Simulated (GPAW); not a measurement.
**Calculation of the molecule and its ions, with input and output: CH₅AlO**

The run: calculation of the molecule and its ions of CH₅AlO. Method and program: PBE/real-space grid, scalar-relativistic datasets (GPAW 26.7.0).

The geometry comes from this level: GFN2-xTB.

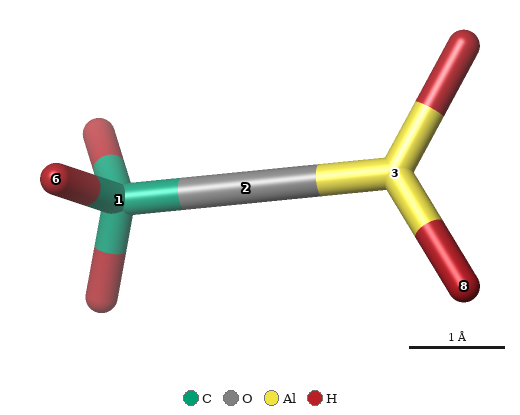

**Figure 1.** The input geometry (stick view, seen at a tilt; atoms are numbered from 1 in the order of the input). Sticks mark near contacts. Bond lengths as drawn: Al–H 1.53 Å, Al–O 1.64 Å, C–H 1.09 Å and C–O 1.40 Å.

### Key numbers

- outcome: converged
- ionisation energy: 9.43 eV
- hardware: 1 thread of Arm Neoverse V2, 112 GiB of memory available, shared host
- wall time: 29 s
- peak memory: 0.47 GiB

### Remarks

On so coarse a grid the energy depends on the position of the molecule, which gives spurious forces.

### The input (gs_ipea.py)
```python
from ase import Atoms
from gpaw import GPAW

# Structure
mol = Atoms('COAlHHHHH',
    positions=[[ -0.529740,   1.185050,  -0.427750],
               [  0.012590,  -0.030760,   0.011880],
               [  0.650280,  -1.454480,   0.524800],
               [ -1.204770,   1.008090,  -1.267310],
               [  0.270570,   1.855540,  -0.748210],
               [ -1.086720,   1.658460,   0.384440],
               [  2.075810,  -1.487150,   1.086320],
               [ -0.188010,  -2.734740,   0.435830]])
mol.center(vacuum=4.5)

energies = {}
for name, charge, unpaired in [('neutral', 0, 0), ('oxidised', 1, 1)]:
    mol.set_initial_magnetic_moments([unpaired / len(mol)] * len(mol))
    calc = GPAW(mode='fd',
                h=0.25,
                xc='PBE',
                charge=charge,
                occupations={'name': 'fermi-dirac', 'width': 0.0, 'fixmagmom': unpaired > 0},
                maxiter=100,
                symmetry='off',
                txt=f'{name}.txt')
    mol.calc = calc
    energies[name] = mol.get_potential_energy()
    print(f'{name:10} {energies[name]:12.5f} eV')

ip = energies['oxidised'] - energies['neutral']
print(f'Vertical IP = {ip:.3f} eV')
```

Command:
```bash
python3 -u gs_ipea.py | tee gs_ipea.out
```

### What the program printed
```
neutral       -37.29084 eV
oxidised      -27.85752 eV
Vertical IP = 9.433 eV
```
